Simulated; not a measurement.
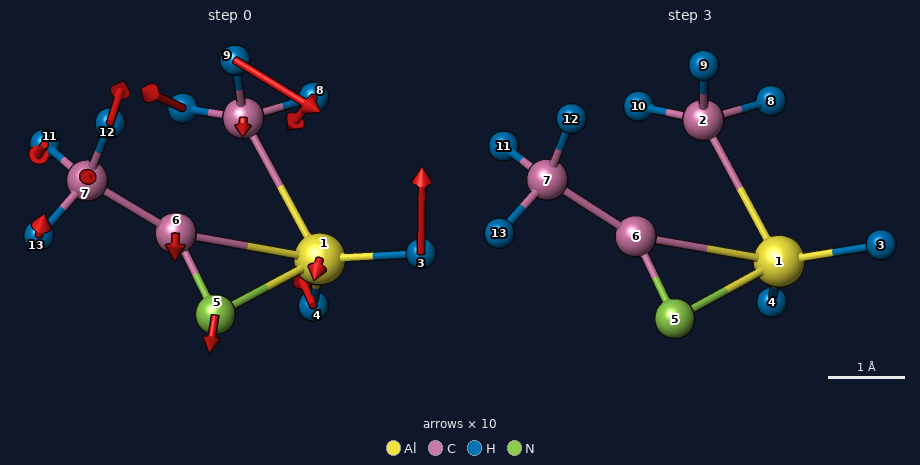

The structure of C3H8AlN before (left) and after (right) a constrained relaxation, at one scale. The red arrows give the displacements, magnified 10 times.

A ball-and-stick model, seen at a tilt.

The reaction that was planned forms Al1–N5, C2–C6 and breaks Al1–C2 (atoms numbered from 1 in input order).

All numbers below come from RKS PBE0-D4/def2-SVP. Set-up: held fixed: the distance between atoms 1 (Al) and 5 (N), the distance between atoms 2 (C) and 6 (C), the distance between atoms 1 (Al) and 2 (C), counting from 1; force threshold 0.04 eV/Å; at most 150 steps.

### What changed between the two?

Over 3 geometry steps the energy falls by 8.47 kJ/mol. Largest force component left free by the constraints: 0.91 eV/Å at the start, 0.025 eV/Å at the end. The atom that moves furthest after the best rigid fit is H9 (0.15 Å). Largest moves by element: H 0.15 Å, N 0.05 Å, C 0.04 Å, Al 0.04 Å. Among the contacts that change: Al1–H3 1.543 → 1.586 Å, Al1–C6 2.228 → 2.208 Å, C6–C7 1.460 → 1.477 Å, N5–C6 1.195 → 1.205 Å. Bond angles that change, for instance: Al1–C2–H9 131.4° → 124.7°, C2–Al1–H3 112.0° → 106.6°, Al1–C2–H10 117.1° → 121.3°.

The PBE0-D4/def2-SVP run behind this (13 atoms in its input) took 4.7 s of wall time on 8 threads of Intel Xeon Platinum 8488C. Launch command: `dft run in.yaml --threads 8 --pin off --events-out ev --progress --plain --max-ram 19148MiB`. The host was shared, and the program was a development build.
